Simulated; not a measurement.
# FeSi6: a trial structure relaxed

The task: take a trial cell of FeSi6 to zero force and stress.

Method: DFT PBE, scalar-relativistic, plane waves, PAW.

1 further run of the same task is left out (it didn't finish).

### 1 The system as given

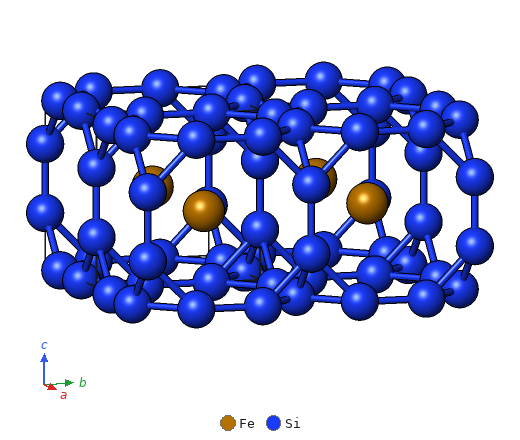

Start, viewed slightly off an axis; iron orange, silicon blue. 2×2×1 cells are drawn. Atoms on the faces are drawn again on the opposite ones.

As a file:

```cif
data_structure
_symmetry_space_group_name_H-M 'P 1'
_symmetry_Int_Tables_number 1
_cell_length_a 4.5543
_cell_length_b 4.5543
_cell_length_c 4.5543
_cell_angle_alpha 90.000
_cell_angle_beta 90.000
_cell_angle_gamma 90.000
_cell_volume 94.46
loop_
_atom_site_label
_atom_site_type_symbol
_atom_site_fract_x
_atom_site_fract_y
_atom_site_fract_z
_atom_site_occupancy
Fe1 Fe 0.50000 0.50000 0.50000 1
Si1 Si 0.00000 0.00000 0.29630 1
Si2 Si 0.00000 0.00000 0.70370 1
Si3 Si 0.29630 0.00000 0.00000 1
Si4 Si 0.70370 0.00000 0.00000 1
Si5 Si 0.00000 0.29630 0.00000 1
Si6 Si 0.00000 0.70370 0.00000 1
```

A structure generator made this guess: species swapped into a database cell of CeB6 (Pm-3m, No. 221), with Fe on the Ce sites and Si on the B sites. Lengths come from tabulated atomic sizes and are only a guess.

### 2 The guess as it stands, on a coarse mesh

Input file input.yaml:

```yaml
crystal:
  lattice:
    - [4.55428143, 0.0, 0.0]
    - [0.0, 4.55428143, 0.0]
    - [0.0, 0.0, 4.55428143]
  atoms:
    - { symbol: Fe, position: [0.5, 0.5, 0.5], spin: 4.0 }
    - { symbol: Si, position: [0.0, 0.0, 0.29629999] }
    - { symbol: Si, position: [0.0, 0.0, 0.70370001] }
    - { symbol: Si, position: [0.29629999, 0.0, 0.0] }
    - { symbol: Si, position: [0.70370001, 0.0, 0.0] }
    - { symbol: Si, position: [0.0, 0.29629999, 0.0] }
    - { symbol: Si, position: [0.0, 0.70370001, 0.0] }
basis:
  ecutwfc: 420
kpoints:
  mp_grid: { grid: [4, 4, 4] }
hamiltonian:
  xc: pbe
scf:
  occupations: { method: gaussian, width: 0.1 }
  lower_state_search: "off"
output:
  forces: true
  stress: true
  eigenvalues: true
  populations: true
magnetization:
  spin_polarized: true
```

Command:

```console
$ dft run input.yaml --threads 1 --pin off --max-ram 2048MiB --backend cpu --events-out ev --progress --plain --runs-dir out
```

The program printed, cut to the lines that bear on the results:

```text
[...]
SCF converged after 17 iterations
Magnetization: 2.9170 μB (21.4585 up, 18.5415 down)
Absolute magnetization: 3.6641 μB (∫|ρ↑−ρ↓|, with the PAW one-centre terms)
Spin contamination: 0.4672 ħ² per cell (⟨S²⟩ above its minimum at these occupations)
[...]
Free energy (F): -8262.253231 eV
[...]
E sigma→0 (E₀):  -8262.241372 eV
Entropy (-TS):   -0.023718 eV (-3.388 meV/atom)
Fermi energy:    11.731204 eV
[...]
--- Forces (eV/Å), atoms counted from 1 ---
  atom   1  Fe     0.00000000    -0.00000000    -0.00000000
  atom   2  Si     0.00000000     0.00000000    11.79580308
  atom   3  Si    -0.00000000     0.00000000   -11.79580308
  atom   4  Si    11.79580308    -0.00000000     0.00000000
  atom   5  Si   -11.79580308     0.00000000     0.00000000
  atom   6  Si     0.00000000    11.79580308     0.00000000
  atom   7  Si    -0.00000000   -11.79580308     0.00000000
[...]
--- Stress (GPa, compression-positive) ---
      141.658504       0.000000       0.000000
       -0.000000     141.658504      -0.000000
        0.000000      -0.000000     141.658504
  P = ⅓ Tr σ = 141.6585 GPa (1416.585 kbar)
--- Band table (eV; the first three rows and the last of 20) ---
[...]
--- Löwdin populations: 7 sites ---
  site symbol       q [e]    m [muB]
     0     Fe     15.6444     3.3286
     1     Si      3.8728    -0.0512
     2     Si      3.8728    -0.0512
     3     Si      3.8728    -0.0512
     4     Si      3.8728    -0.0512
     5     Si      3.8728    -0.0512
     6     Si      3.8728    -0.0512
  spilling = 0.027971 (of n_electrons = 40.000000)
```

It took 6.2 s on 1 thread of Arm Neoverse V2, shared host; peak memory 0.36 GiB.

By site:

```
atom  moment in the atom's sphere (μB)  Löwdin electrons
 Fe1                              3.27             15.64
 Si2                             -0.01              3.87
 Si3                             -0.01              3.87
 Si4                             -0.01              3.87
 Si5                             -0.01              3.87
 Si6                             -0.01              3.87
 Si7                             -0.01              3.87
```

The Löwdin counts miss 1.12 of the 40 electrons, which the atomic orbitals do not span, so they are no charges.

The probe gives pressure 141.7 GPa, largest force 11.80 eV/Å, gap on this mesh none (metal). A cheap, loose relaxation comes first.

### 3 A loose first relaxation

input.yaml: that of step 2 with these lines changed.

```diff
@@ -29 +29,6 @@
   spin_polarized: true
+relax:
+  adjacent_minimum: "off"
+  f_tol: 0.04
+  max_steps: 70
+  cell: { stress_tol: 0.4 }
```

Command:

```console
$ dft run input.yaml --threads 1 --pin off --max-ram 2048MiB --backend cpu --events-out ev --progress --plain --runs-dir out
```

The program printed:

```text
Warning: RAYON_NUM_THREADS=1 ignored (pool sized by the plan → 1); use --threads N
Engine: dft, aarch64-unknown-linux-gnu
Pseudopotentials: kind: paw
Pseudopotential: Fe, paw, valence charge 16, recommended cutoff 420 eV (normal), Fe.paw
Pseudopotential: Si, paw, valence charge 4, recommended cutoff 420 eV (normal), Si.paw
Functional definition: PBE
  parameter kappa = 0.804
  parameter beta = 0.06672455060314922
  exchange = pbe_x(kappa = kappa, mu = beta*pi^2/3)
  correlation = pbe_c(beta = beta)
Crystal: 7 atoms, lattice volume = 94.463 Å³
Basis set: ecut = 420 eV, 1839 PW (Γ), exchange–correlation on 64×64×64 points (8 copies of the dense FFT grid, shifted against one another)
Bands: 29, of which v1, the nominal top of the filled ones, is band 20 counted from 1 (19 counted from 0)
Symmetry: 48 space group operations
Space group: Pm-3m (ITA 221), of the structure as read, at distance tolerance 4.6e-5 Å
Magnetic group: BNS 221.92 (UNI 1594), of the structure as read, at distance tolerance 4.6e-5 Å
k-points: 10 of 64
Non-local potential: Fe, projectors of the file, l = 0: 3, l = 1: 2, l = 2: 3, l = 3: 1
Non-local potential: Si, projectors of the file, l = 0: 2, l = 1: 2, l = 2: 2
PAW form: soft (Blöchl's): semilocal exchange-correlation on the pseudo side does not see the compensation charge
PAW one-centre angular grid: Fe, 590 points (default); XC on 64 Gauss nodes
PAW one-centre angular grid: Si, 110 points (default); XC on 64 Gauss nodes
Initial density: superposition of atomic densities (chi_scale 0.1, normalization cell)
Starting moments: Σ|m| = 4 μB on 1 of 7 sites
Initial wavefunctions: pseudopotential atomic-orbital guess
Functional: x = pbe(κ = 0.804, μ = 0.2195149727645171), c = pbe(β = 0.06672455060314922)
SCF iter   1: F=—  HF=-8272.285808 eV  |F-HF|=—  |Δ(HF+E_count)|=         —  Δρ=9.61e-2 (↑5.95e-2 ↓9.61e-2)  dr2=5.10e1  dr2_m=7.44e-1  M=4.440 μB ∫|m|=4.934 μB  β_m=0.30  ethr=3.10e-3  ⟨swp⟩=9.6  Hψ=3615  notcnv=0
preconditioner: auto → Kerker (q_TF=auto, 2.364 Å⁻¹)  [metal: Δε(μ)=0.077 eV  Ē_g=8.397 eV  σ=0.100 eV  W_gap=0.41  n_scr=18 (ndim 8)  ℏωp=20.9 eV  f_vac=0.000  D(μ)=3.91/eV (n_scr^D=26)]
spin=Collinear: Kerker preconditioning applied to the charge; magnetization (m = ρ↑ − ρ↓) channel mixes plain (no charge-response kernel on spin).
SCF iter   2: F=—  HF=-8267.226586 eV  |F-HF|=—  |Δ(HF+E_count)|=    5.06e0  Δρ=1.42e-1 (↑4.33e-2 ↓1.42e-1)  dr2=2.68e1  dr2_m=3.28e0  M=2.199 μB ∫|m|=2.571 μB  β_m=0.30  ethr=3.10e-3  ⟨swp⟩=3.4  Hψ=1389  notcnv=1  defer=54
SCF iter   3: F=—  HF=-8266.506650 eV  |F-HF|=—  |Δ(HF+E_count)|=   7.20e-1  Δρ=7.94e-2 (↑4.97e-2 ↓7.94e-2)  dr2=3.06e1  dr2_m=2.80e-1  M=4.621 μB ∫|m|=4.832 μB  β_m=0.30  ethr=3.10e-3  ⟨swp⟩=3.5  Hψ=1428  notcnv=0  defer=48
SCF iter   4: F=—  HF=-8262.223619 eV  |F-HF|=—  |Δ(HF+E_count)|=    4.28e0  Δρ=3.10e-2 (↑3.10e-2 ↓1.16e-2)  dr2=2.09e0  dr2_m=1.00e-1  M=3.843 μB ∫|m|=4.157 μB  β_m=0.30  ethr=3.10e-3  ⟨swp⟩=3.6  Hψ=1325  notcnv=0  defer=48
Mixer restart at iter 4: flushing history
spin-set hold released at iteration 4 (the charge has settled, or the pull on large starting moments outlasts its swing): the magnetisation degrees of freedom join the quasi-Newton model from the next iteration; the mixer history was flushed
SCF iter   5: F=—  HF=-8262.648912 eV  |F-HF|=—  |Δ(HF+E_count)|=   4.25e-1  Δρ=1.36e-1 (↑1.72e-2 ↓1.36e-1)  dr2=1.87e1  dr2_m=4.70e0  M=1.706 μB ∫|m|=2.629 μB  β_m=0.09  ethr=3.10e-3  ⟨swp⟩=2.6  Hψ=998  notcnv=0  defer=45  recentre
SCF iter   6: F=—  HF=-8262.183689 eV  |F-HF|=—  |Δ(HF+E_count)|=   4.65e-1  Δρ=2.73e-2 (↑2.73e-2 ↓7.27e-3)  dr2=1.13e0  dr2_m=1.40e-1  M=3.616 μB ∫|m|=4.058 μB  β_m=0.03  ethr=3.10e-3  ⟨swp⟩=2.1  Hψ=901  notcnv=0  defer=47
SCF iter   7: F=—  HF=-8262.158525 eV  |F-HF|=—  |Δ(HF+E_count)|=   2.52e-2  Δρ=2.17e-2 (↑2.17e-2 ↓1.88e-2)  dr2=1.33e-1  dr2_m=3.28e-1  M=3.231 μB ∫|m|=3.818 μB  β_m=0.14  ethr=2.84e-3  ⟨swp⟩=1.7  Hψ=790  notcnv=0  defer=41
SCF iter   8: F=—  HF=-8262.199231 eV  |F-HF|=—  |Δ(HF+E_count)|=   4.07e-2  Δρ=2.21e-2 (↑1.62e-2 ↓2.21e-2)  dr2=1.15e-1  dr2_m=3.03e-1  M=3.064 μB ∫|m|=3.692 μB  β_m=0.35  ethr=3.31e-4  ⟨swp⟩=1.4  Hψ=569  notcnv=0  defer=42
SCF iter   9: F=—  HF=-8262.265124 eV  |F-HF|=—  |Δ(HF+E_count)|=   6.59e-2  Δρ=1.93e-2 (↑3.21e-3 ↓1.93e-2)  dr2=4.03e-1  dr2_m=1.01e-1  M=2.775 μB ∫|m|=3.493 μB  β_m=0.35  ethr=2.88e-4  ⟨swp⟩=2.5  Hψ=892  notcnv=0  defer=43
SCF iter  10: F=—  HF=-8262.251535 eV  |F-HF|=—  |Δ(HF+E_count)|=   1.36e-2  Δρ=3.06e-3 (↑1.57e-3 ↓3.06e-3)  dr2=1.29e-2  dr2_m=1.19e-3  M=2.956 μB ∫|m|=3.662 μB  β_m=0.68  ethr=2.88e-4  ⟨swp⟩=2.0  Hψ=810  notcnv=0  defer=45
SCF iter  11: F=—  HF=-8262.252834 eV  |F-HF|=—  |Δ(HF+E_count)|=   1.30e-3  Δρ=1.72e-3 (↑5.30e-4 ↓1.72e-3)  dr2=2.96e-3  dr2_m=5.62e-4  M=2.928 μB ∫|m|=3.663 μB  β_m=0.84  ethr=3.24e-5  ⟨swp⟩=1.5  Hψ=579  notcnv=0  defer=45
SCF iter  12: F=—  HF=-8262.253296 eV  |F-HF|=—  |Δ(HF+E_count)|=   4.62e-4  Δρ=1.04e-3 (↑2.59e-4 ↓1.04e-3)  dr2=1.77e-3  dr2_m=1.63e-4  M=2.929 μB ∫|m|=3.673 μB  β_m=0.80  ethr=7.40e-6  ⟨swp⟩=1.1  Hψ=535  notcnv=0  defer=45
SCF iter  13: F=—  HF=-8262.253255 eV  |F-HF|=—  |Δ(HF+E_count)|=   4.12e-5  Δρ=4.08e-4 (↑1.48e-4 ↓4.08e-4)  dr2=3.39e-4  dr2_m=1.67e-5  M=2.911 μB ∫|m|=3.657 μB  β_m=0.80  ethr=4.42e-6  ⟨swp⟩=1.1  Hψ=536  notcnv=0  defer=45
SCF iter  14: F=—  HF=-8262.253250 eV  |F-HF|=—  |Δ(HF+E_count)|=   5.43e-6  Δρ=9.16e-5 (↑2.22e-5 ↓9.16e-5)  dr2=1.37e-5  dr2_m=1.33e-6  M=2.918 μB ∫|m|=3.662 μB  β_m=0.82  ethr=8.48e-7  ⟨swp⟩=1.1  Hψ=535  notcnv=0  defer=45
SCF iter  15: F=—  HF=-8262.253231 eV  |F-HF|=—  |Δ(HF+E_count)|=   1.90e-5  Δρ=6.96e-5 (↑1.02e-5 ↓6.96e-5)  dr2=7.23e-6  dr2_m=9.08e-7  M=2.918 μB ∫|m|=3.662 μB  β_m=0.91  ethr=3.43e-8  ⟨swp⟩=1.1  Hψ=543  notcnv=0  defer=45
SCF iter  16: F=—  HF=-8262.253231 eV  |F-HF|=—  |Δ(HF+E_count)|=   1.79e-7  Δρ=1.72e-5 (↑4.50e-6 ↓1.72e-5)  dr2=5.18e-7  dr2_m=3.68e-8  M=2.917 μB ∫|m|=3.661 μB  β_m=0.76  ethr=1.81e-8  ⟨swp⟩=1.0  Hψ=533  notcnv=0  defer=45
SCF iter  17: F=-8262.253231 eV  HF=-8262.253231 eV  |F-HF|=3.02e-10  |Δ(HF+E_count)|=   1.56e-8  Δρ=1.18e-6 (↑9.25e-7 ↓1.18e-6)  dr2=1.53e-9  dr2_m=7.43e-10  M=2.917 μB ∫|m|=3.661 μB  ethr=2.50e-10  ⟨swp⟩=9.9  Hψ=2615  notcnv=0
SCF 1 converged in 17 iterations: F = -8262.253231 eV  dr2 = 1.53e-9
relax step   1: F+E_penalty+E_count = -8262.25323067 eV  Δ(F+E_penalty+E_count) = +0.000e0 eV  max|allowed force component| = 1.180e1 eV/Å  Δτ_max = 0.0000 Å  P = +141.659 GPa  Ω = 94.463 Å³  (17 SCF iters, dr2 threshold 1.00e-7 eV, accepted)
[... from here on, the SCF cycles and remarks between the steps are left out ...]
relax step   2: F+E_penalty+E_count = -8273.22881636 eV  Δ(F+E_penalty+E_count) = -1.098e1 eV  max|allowed force component| = 3.150e0 eV/Å  Δτ_max = 0.0297 Å  P = +80.098 GPa  Ω = 108.852 Å³  energy of the carried Pulay correction = -4.229e-3 eV  (13 SCF iters, dr2 threshold 7.00e-7 eV, accepted)
relax step   3: F+E_penalty+E_count = -8279.28733827 eV  Δ(F+E_penalty+E_count) = -6.059e0 eV  max|allowed force component| = 1.139e0 eV/Å  Δτ_max = 0.0031 Å  P = +43.983 GPa  Ω = 124.809 Å³  energy of the carried Pulay correction = -8.276e-3 eV  (14 SCF iters, dr2 threshold 7.00e-7 eV, accepted)
relax step   4: F+E_penalty+E_count = -8282.69544790 eV  Δ(F+E_penalty+E_count) = -3.408e0 eV  max|allowed force component| = 4.355e-1 eV/Å  Δτ_max = 0.0022 Å  P = +21.618 GPa  Ω = 142.212 Å³  energy of the carried Pulay correction = -1.208e-2 eV  (18 SCF iters, dr2 threshold 7.00e-7 eV, accepted)
relax step   5: F+E_penalty+E_count = -8284.38572127 eV  Δ(F+E_penalty+E_count) = -1.690e0 eV  max|allowed force component| = 6.399e-2 eV/Å  Δτ_max = 0.0041 Å  P = +7.328 GPa  Ω = 161.143 Å³  energy of the carried Pulay correction = -1.565e-2 eV  (13 SCF iters, dr2 threshold 7.00e-7 eV, accepted)
relax step   6: F+E_penalty+E_count = -8284.64950968 eV  Δ(F+E_penalty+E_count) = -2.638e-1 eV  max|allowed force component| = 4.725e-2 eV/Å  Δτ_max = 0.0037 Å  P = +0.125 GPa  Ω = 173.026 Å³  energy of the carried Pulay correction = -1.764e-2 eV  (13 SCF iters, dr2 threshold 7.00e-7 eV, accepted)
relax step   7: F+E_penalty+E_count = -8284.64965155 eV  Δ(F+E_penalty+E_count) = -1.419e-4 eV  max|allowed force component| = 2.071e-2 eV/Å  Δτ_max = 0.0004 Å  P = +0.011 GPa  Ω = 173.216 Å³  energy of the carried Pulay correction = -1.767e-2 eV  (8 SCF iters, dr2 threshold 1.40e-7 eV, accepted)
relax step   8: F+E_penalty+E_count = -8285.52401180 eV  Δ(F+E_penalty+E_count) = -8.744e-1 eV  max|allowed force component| = 2.717e-2 eV/Å  Δτ_max = 0.0000 Å  P = +5.717 GPa  Ω = 173.216 Å³  stress off target by 5.72e0 GPa  SCF on the basis re-selected at this cell (its energy is not comparable with the rows above)  (17 SCF iters)
relax step   9: F+E_penalty+E_count = -8285.78776884 eV  Δ(F+E_penalty+E_count) = -2.638e-1 eV  max|allowed force component| = 2.659e-2 eV/Å  Δτ_max = 0.0028 Å  P = +1.989 GPa  Ω = 184.579 Å³  energy of the carried Pulay correction = -2.293e-3 eV  (11 SCF iters, dr2 threshold 7.00e-7 eV, accepted)
relax step  10: F+E_penalty+E_count = -8285.82626263 eV  Δ(F+E_penalty+E_count) = -3.849e-2 eV  max|allowed force component| = 1.597e-1 eV/Å  Δτ_max = 0.0084 Å  P = -0.472 GPa  Ω = 195.476 Å³  energy of the carried Pulay correction = -5.731e-3 eV  (12 SCF iters, dr2 threshold 7.00e-7 eV, accepted)
relax step  11: F+E_penalty+E_count = -8285.83425574 eV  Δ(F+E_penalty+E_count) = -7.993e-3 eV  max|allowed force component| = 1.644e-3 eV/Å  Δτ_max = 0.0049 Å  P = +0.010 GPa  Ω = 192.701 Å³  energy of the carried Pulay correction = -4.862e-3 eV  (13 SCF iters, dr2 threshold 7.00e-7 eV, accepted)
relax step  12: F+E_penalty+E_count = -8285.83835951 eV  Δ(F+E_penalty+E_count) = -4.104e-3 eV  max|allowed force component| = 2.628e-3 eV/Å  Δτ_max = 0.0000 Å  P = +0.012 GPa  Ω = 192.701 Å³  stress off target by 1.22e-2 GPa  SCF on the basis re-selected at this cell (its energy is not comparable with the rows above)  (9 SCF iters)
basis re-selected at this cell: Δ(F+E_penalty+E_count) = -4.104e-3 eV, ΔP = +0.002 GPa vs the last step (what re-selecting the basis moved, of the pressure what is left beyond the Pulay correction that the steps carried, after the strain that the cell walked since its last selection, with what the two solves' SCF thresholds leave and, on support functions, any second-order correction that the steps lacked; it is no measure of the basis error at this ecutwfc). This SCF's stress stands 1.22e-2 GPa from its target on what of the cell is left free (relax.cell.stress_tol is 4.00e-1 GPa) and its largest allowed force component is 2.63e-3 eV/Å (relax.f_tol is 4.00e-2 eV/Å): within both
SCF converged after 9 iterations
Magnetization: 3.6072 μB (21.8036 up, 18.1964 down)
Absolute magnetization: 3.9387 μB (∫|ρ↑−ρ↓|, with the PAW one-centre terms)
Spin contamination: 0.2171 ħ² per cell (⟨S²⟩ above its minimum at these occupations)
Per-site moments (μB) at R_I (Å): [(3.752617091866575, 1.7508510473609218), (-0.005017994266392214, 0.9530493537485579), (-0.005017994266392078, 0.9530493537485579), (-0.005017994266392098, 0.9530493537485579), (-0.00501799426639206, 0.9530493537485579), (-0.005017994266392113, 0.9530493537485579), (-0.005017994266392094, 0.9530493537485579)]
Free energy (F): -8285.838360 eV
Harris-Foulkes:  -8285.838359 eV  (|F-HF|=2.37e-8)
Internal energy: -8285.765399 eV  (E = F + TS)
E sigma→0 (E₀):  -8285.801879 eV
Entropy (-TS):   -0.072961 eV (-10.423 meV/atom)
Fermi energy:    4.295563 eV
--- Per-component energies (eV) ---
  E_band       = -479.410634
  E_kinetic    = 576.591574
  E_local      = -4165.479237  (includes V_loc(G=0)·N_el)
  E_nonlocal   = 389.457184
  E_hartree    = 1732.746771
  E_xc         = -439.076608
  E_vxc        = -418.395044  (∫ρ·V_xc dr)
  E_paw        = -4449.896088  (= ΣΔE_a)
  E_vpaw       = -327.078709  (= ΣTr[D̂ρ^β])
  E_aug_tail   = 0.000853  (compensation charges beyond the density's cutoff)
  E_ewald      = -1930.109848
  E_smearing   = -0.072961  (= −TS)
  E_closure    = 0.000000  (closes the sum)
  Σ components = -8285.838360   (vs F -8285.838360, Δ=0.00e0)
--- Forces (eV/Å), atoms counted from 1 ---
  atom   1  Fe     0.00000000     0.00000000     0.00000000
  atom   2  Si    -0.00000000    -0.00000000    -0.00262809
  atom   3  Si     0.00000000     0.00000000     0.00262809
  atom   4  Si    -0.00262809     0.00000000    -0.00000000
  atom   5  Si     0.00262809    -0.00000000     0.00000000
  atom   6  Si     0.00000000    -0.00262809     0.00000000
  atom   7  Si    -0.00000000     0.00262809    -0.00000000
  max |Σ_I F_I| component: 4.76e-17 eV/Å
--- Stress (GPa, compression-positive) ---
        0.012187      -0.000000       0.000000
       -0.000000       0.012187       0.000000
        0.000000       0.000000       0.012187
  P = ⅓ Tr σ = 0.0122 GPa (0.122 kbar)
--- Band table (eV; the first three rows and the last of 20) ---
  k-point 0 ↑: bands = ["-84.9991", "-51.0662", "-51.0662", "-51.0662", "-9.1089", "-3.7544", "-3.7544", "-3.7544", "-3.6430", "-3.6430", "-2.1949", "1.0422", "1.0422", "1.3943", "1.3943", "1.3943", "1.8397", "1.8397", "1.8397", "3.1604", "3.8958", "3.8958", "3.8958", "4.6784", "4.6784", "4.6784", "7.2953", "7.2953", "8.4453"]
[... 3 lines left out ...]
--- Relaxed structure (10 steps of the walk, 10 accepted, 2 SCFs on fresh bases) ---
  F+E_penalty+E_count = -8285.83835951 eV   max|allowed force component| = 2.628e-3 eV/Å   (the final SCF, on the basis selected at the relaxed cell)
  cell:  # Å, volume = 192.7012 Å³
    - [5.776012456330111, 2.9571049354445683e-33, 5.777789833161706e-34]
    - [-2.6922895680913233e-33, 5.776012456330111, 6.419766481290786e-34]
    - [3.145685575832486e-33, 1.283953296258157e-34, 5.776012456330111]
  atoms:
    - { symbol: Fe, position: [0.5, 0.5, 0.5] }
    - { symbol: Si, position: [-1.020266492232035e-19, -3.536923839737717e-19, 0.29999846838782224] }
    - { symbol: Si, position: [-1.0202664922320349e-19, -3.536923839737718e-19, 0.700001531612178] }
    - { symbol: Si, position: [0.29999846838782224, -3.536923839737717e-19, -4.081065968928129e-20] }
    - { symbol: Si, position: [0.700001531612178, -3.5369238397377164e-19, -4.081065968928136e-20] }
    - { symbol: Si, position: [-1.0202664922320363e-19, 0.29999846838782224, -4.0810659689281366e-20] }
    - { symbol: Si, position: [-1.0202664922320341e-19, 0.700001531612178, -4.0810659689281354e-20] }
--- Löwdin populations: 7 sites ---
  site symbol       q [e]    m [muB]
     0     Fe     15.8394     3.7942
     1     Si      3.9256    -0.0248
     2     Si      3.9256    -0.0248
     3     Si      3.9256    -0.0248
     4     Si      3.9256    -0.0248
     5     Si      3.9256    -0.0248
     6     Si      3.9256    -0.0248
  spilling = 0.015176 (of n_electrons = 40.000000)
```

It took 80 s on 1 thread of Arm Neoverse V2, shared host; peak memory 0.48 GiB.

Relaxation path:

| step | E - E(step 1) (eV/cell) | largest force component (eV/Å) | pressure (GPa) | volume (Å³) |
| --- | --- | --- | --- | --- |
| 1 | 0.0000 | 11.7958 | 141.66 | 94.46 |
| 2 | -10.9756 | 3.1503 | 80.10 | 108.85 |
| 3 | -17.0341 | 1.1388 | 43.98 | 124.81 |
| 4 | -20.4422 | 0.4355 | 21.62 | 142.21 |
| 5 | -22.1325 | 0.0640 | 7.33 | 161.14 |
| 6 | -22.3963 | 0.0472 | 0.12 | 173.03 |
| 7 | -22.3964 | 0.0207 | 0.01 | 173.22 |
| 8 | -23.2708 | 0.0272 | 5.72 | 173.22 |
| 9 | -23.5345 | 0.0266 | 1.99 | 184.58 |
| 10 | -23.5730 | 0.1597 | -0.47 | 195.48 |
| 11 | -23.5810 | 0.0016 | 0.01 | 192.70 |
| 12 | -23.5851 | 0.0026 | 0.01 | 192.70 |

Step 1 is the start. Steps 8, 12 each repeat the geometry before them on a plane-wave basis chosen anew, so the energy can jump there without any move.

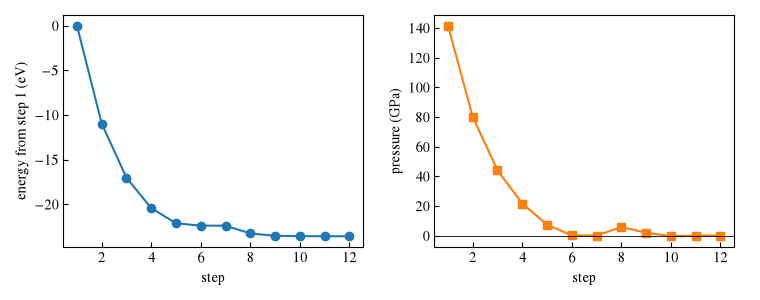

Energy and pressure along the relaxation.

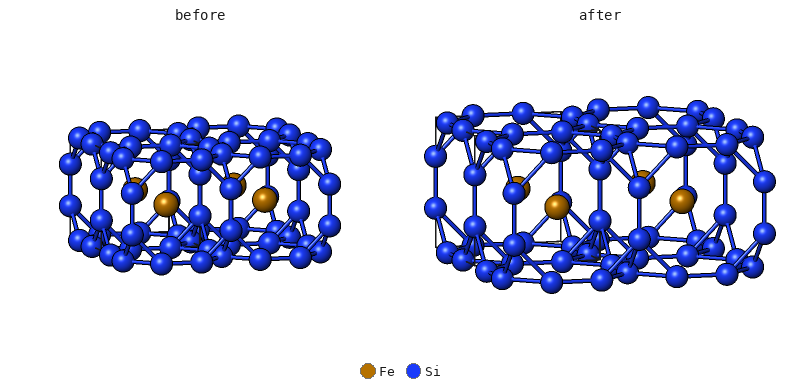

The structure before (left) and after (right) the relaxation, drawn at the same scale.

|  | before | after | change |
| --- | --- | --- | --- |
| a (Å) | 4.554 | 5.776 | +26.8 % |
| b (Å) | 4.554 | 5.776 | +26.8 % |
| c (Å) | 4.554 | 5.776 | +26.8 % |
| volume (Å³/atom) | 13.49 | 27.53 | +104.0 % |
| shortest distance (Å) | 1.855 | 2.310 | +24.5 % |
| space group (0.01 Å) | Pm-3m | Pm-3m | same |

Forces and stress were held to the start's 48 operations: a distortion of lower symmetry was not tested.

Site by site:

```
atom  moment in the atom's sphere (μB)  Löwdin electrons
 Fe1                              3.75             15.84
 Si2                             -0.01              3.93
 Si3                             -0.01              3.93
 Si4                             -0.01              3.93
 Si5                             -0.01              3.93
 Si6                             -0.01              3.93
 Si7                             -0.01              3.93
```

The Löwdin counts miss 0.61 of the 40 electrons, which the atomic orbitals do not span, so they are no charges.

(Continued in part 2 of 2.)
